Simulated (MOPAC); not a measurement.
# CH5AlO2 (SMILES [CH3][Al]([OH])[OH]) at PM6-D3 (photon energies (0, 1.17) eV)

What is the energy change on altering one bond length of CH5AlO2 at PM6-D3 (photon energies (0, 1.17) eV)? 

The results are computed with MOPAC 23.2.5.

## (1) The structure to begin with

CH5AlO2 has 9 atoms, charge 0, and is taken as a singlet. SMILES: `[CH3][Al]([OH])[OH]`. The shape comes from GFN2-xTB, which is rough for such elements, and wasn't checked as a minimum. This is one conformer, not always the lowest.

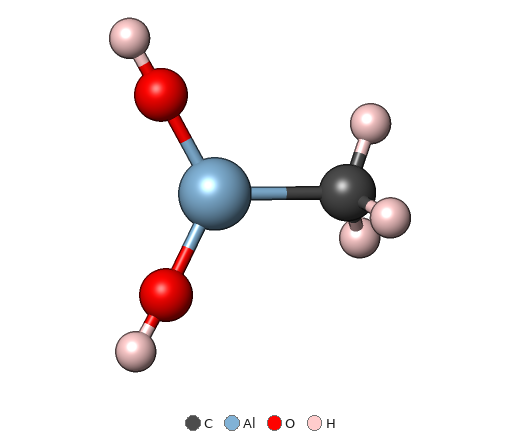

The structure, seen from a chosen angle (carbon dark grey, aluminium light blue, oxygen red, hydrogen pink).

## (2) The response to a field at PM6-D3 (photon energies (0, 1.17) eV)

Input file job.mop:

```
PM6-D3 1SCF POLAR(E=(0.0,1.17)) AUX(PRECISION=9) THREADS=1
CH5AlO2 charge 0
[CH3][Al]([OH])[OH]
C     -0.022640     1.045500    -0.966600
Al    -0.002080    -0.415860     0.388380
O      0.918350    -1.741090     0.058750
O     -0.887970    -0.230800     1.764170
H     -0.245930     0.654320    -1.957180
H     -0.757360     1.808400    -0.722280
H      0.951790     1.525710    -1.031650
H      1.442160    -2.513230    -0.087940
H     -1.396340    -0.132950     2.554340
```

Started as:

```bash
$ mopac job.mop
```

job.out:

```text
MOPAC v23.2.5
PM6-D3 CALCULATION RESULTS
[...]
           Empirical Formula: C H5 O2 Al  =     9 atoms
      MOLECULAR POINT GROUP   :   C1
[...]
     SCF FIELD WAS ACHIEVED
[...]
          FINAL HEAT OF FORMATION =       -109.49252 KCAL/MOL =    -458.11672 KJ/MOL
          COSMO AREA              =        110.96 SQUARE ANGSTROMS
          COSMO VOLUME            =         95.32 CUBIC ANGSTROMS
          IONIZATION POTENTIAL    =         10.644781 EV
          HOMO LUMO ENERGIES (EV) =        -10.645  1.907
          NO. OF FILLED LEVELS    =         12
          MOLECULAR WEIGHT        =         76.0308         POINT GROUP:  C1
[...]
              NET ATOMIC CHARGES AND DIPOLE CONTRIBUTIONS
  ATOM NO.   TYPE          CHARGE      No. of ELECS.   s-Pop       p-Pop       d-Pop
    1          C          -0.750741        4.7507     1.11507     3.63567
    2         Al           1.132068        1.8679     0.67045     1.09998     0.09751
    3          O          -0.831246        6.8312     1.62714     5.20411
    4          O          -0.831734        6.8317     1.62648     5.20526
    5          H           0.161101        0.8389     0.83890
    6          H           0.161481        0.8385     0.83852
    7          H           0.160567        0.8394     0.83943
    8          H           0.398881        0.6011     0.60112
    9          H           0.399623        0.6004     0.60038
 DIPOLE           X         Y         Z       TOTAL
 POINT-CHG.    -0.010    -0.142     0.179     0.229
 HYBRID         0.016    -0.203     0.182     0.274
 SUM            0.006    -0.346     0.362     0.500
[...]
          CARTESIAN COORDINATES
    NO.       ATOM         X         Y         Z
     1         C        1.9344    0.1698    0.0005
     2        Al       -0.0513   -0.0001   -0.0025
     3         O       -0.6810   -1.5218    0.0005
     4         O       -0.9621    1.3719    0.0016
     5         H        2.3777   -0.4354   -0.7877
     6         H        2.2487    1.2012   -0.1371
     7         H        2.3511   -0.1860    0.9407
     8         H       -1.0814   -2.3771    0.0128
     9         H       -1.4910    2.1546    0.0007
 ENERGY OF "REORIENTED" SYSTEM WITHOUT FIELD:     -109.4925244660
[...]
 * JOB ENDED NORMALLY *
[...]
```

It took 0.08 s on 1 thread of Arm Neoverse N1, shared host.

## (3) The distorted shape

Input file run.mop:

```
POLAR(E=(0.0,1.17)) 1SCF PM6-D3 AUX(PRECISION=6) T=10M THREADS=1
CH5AlO2 charge 0
[CH3][Al]([OH])[OH]
C      0.231550     0.996574    -1.361693
Al     0.252110    -0.464786    -0.006713
O      1.172540    -1.790016    -0.336343
O     -0.633780    -0.279726     1.369077
H      0.008260     0.605394    -2.352273
H     -0.503170     1.759474    -1.117373
H      1.205980     1.476784    -1.426743
H      1.696350    -2.562156    -0.483033
H     -1.396340    -0.132950     2.554340
```

Started as:

```bash
$ mopac run.mop
```

run.out:

```text
MOPAC v23.2.5
PM6-D3 CALCULATION RESULTS
[...]
           Empirical Formula: C H5 O2 Al  =     9 atoms
      MOLECULAR POINT GROUP   :   C1
[...]
     SCF FIELD WAS ACHIEVED
[...]
          FINAL HEAT OF FORMATION =        -57.68559 KCAL/MOL =    -241.35649 KJ/MOL
          COSMO AREA              =        114.70 SQUARE ANGSTROMS
          COSMO VOLUME            =         97.99 CUBIC ANGSTROMS
          IONIZATION POTENTIAL    =         10.040503 EV
          HOMO LUMO ENERGIES (EV) =        -10.041  0.094
          NO. OF FILLED LEVELS    =         12
          MOLECULAR WEIGHT        =         76.0308         POINT GROUP:  C1
[...]
              NET ATOMIC CHARGES AND DIPOLE CONTRIBUTIONS
  ATOM NO.   TYPE          CHARGE      No. of ELECS.   s-Pop       p-Pop       d-Pop
    1          C          -0.742253        4.7423     1.11409     3.62816
    2         Al           1.100822        1.8992     0.68116     1.12332     0.09470
    3          O          -0.830590        6.8306     1.62708     5.20351
    4          O          -0.953675        6.9537     1.78732     5.16635
    5          H           0.156677        0.8433     0.84332
    6          H           0.157575        0.8424     0.84243
    7          H           0.156245        0.8438     0.84376
    8          H           0.394689        0.6053     0.60531
    9          H           0.560512        0.4395     0.43949
 DIPOLE           X         Y         Z       TOTAL
 POINT-CHG.    -1.280     0.092     2.164     2.516
 HYBRID         0.106    -0.207     0.031     0.235
 SUM           -1.174    -0.115     2.195     2.492
[...]
          CARTESIAN COORDINATES
    NO.       ATOM         X         Y         Z
     1         C        1.8739    0.5205    0.0005
     2        Al       -0.0460   -0.0140   -0.0025
     3         O       -0.3832   -1.6260    0.0004
     4         O       -1.1950    1.1656    0.0017
     5         H        2.4216    0.0078   -0.7878
     6         H        1.9919    1.5922   -0.1371
     7         H        2.3493    0.2479    0.9407
     8         H       -0.6183   -2.5406    0.0128
     9         H       -2.1920    2.1726    0.0003
 ENERGY OF "REORIENTED" SYSTEM WITHOUT FIELD:      -57.6855864899
[...]
 * JOB ENDED NORMALLY *
[...]
```

It took 0.08 s on 1 thread of Arm Neoverse N1, shared host.

## (4) Summary of results

Level: PM6-D3 (photon energies (0, 1.17) eV).

| quantity | value |
| --- | --- |
| first shape: dipole moment | 0.50 D |
| first shape: HOMO energy | -10.64 eV |
| first shape: LUMO energy | 1.91 eV |
| first shape: HOMO–LUMO gap | 12.55 eV |
| first shape: heat of formation | -109.5 kcal/mol |
| first shape: mean static polarisability | 30.2 bohr³ |
| distorted shape: dipole moment | 2.49 D |
| distorted shape: HOMO energy | -10.04 eV |
| distorted shape: LUMO energy | 0.09 eV |
| distorted shape: HOMO–LUMO gap | 10.13 eV |
| distorted shape: heat of formation | -57.7 kcal/mol |
| distorted shape: mean static polarisability | 33.0 bohr³ |
| energy change with the O4–H9 bond stretched from 0.945 to 1.417 Å | 2.247 eV |

What this shows: With the O4–H9 bond stretched from 0.945 to 1.417 Å the energy rises by 2.25 eV (217 kJ/mol). The first shape isn't relaxed at this level, so the change isn't measured from a minimum.
